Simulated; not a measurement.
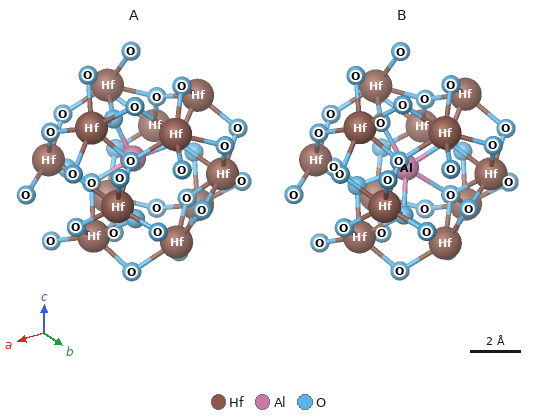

Two geometries of a defect cell of composition Hf$_{31}$AlO$_{63}$ (cell charge −1), drawn at one scale. One is the start of a relaxation, the other its converged end. A ball-and-stick model of the atoms within 5.0 Å of the atom that moves most (axes of the cell of the calculation (origin shifted)), seen from a free direction.

The calculation used DFT, PBEsol, PAW, plane waves. (plane-wave cutoff 420 eV; k-point mesh 1 × 1 × 1; mesh shifted by (0.25, 0.25, 0.25); collinear spin; atoms relaxed in a fixed cell; force threshold 0.03 eV/Å; at most 80 steps)

Which geometry has the lower energy?

Answer. Structure A is the relaxed one. The energy falls by 1.566 eV per cell of the calculation in 10 accepted moves (11 points after the start). The largest force component goes from 1.7 to 0.026 eV/Å. The line search rejected the trial step at point 5 of the run. The largest move is that of the Al atom, 0.44 Å along [0 −1 1]. Largest moves by element: Al 0.44 Å, O 0.24 Å, Hf 0.12 Å. The lattice vectors keep their values. Among the contacts that change: Al–O 2.223 → 2.802 Å, Al–O 2.141 → 2.703 Å, Al–O 2.126 → 1.861 Å, Al–O 2.132 → 1.957 Å. Among the angles between lasting bonds that change: Hf–O–Al 108.0° → 122.6°, O–Al–O 82.1° → 94.8°, Hf–O–Al 107.4° → 117.7°. The program noted that the starting moments weren't kept.

Limits of the set-up: the cell is charged, on a uniform background, and energies carry no finite-size correction.

The PBEsol relaxation behind this (95 atoms in its input) took 33 s on one NVIDIA H100 GPU, with 11 threads of AMD EPYC 7R13. The command was `dft run in.yaml --threads 11 --pin off --max-ram 161500MiB --runs-dir r --events-out ev --progress --plain --backend cuda --devices 0, --max-vram 75GiB`. The host was shared, so the time is rough. The program was a development build.
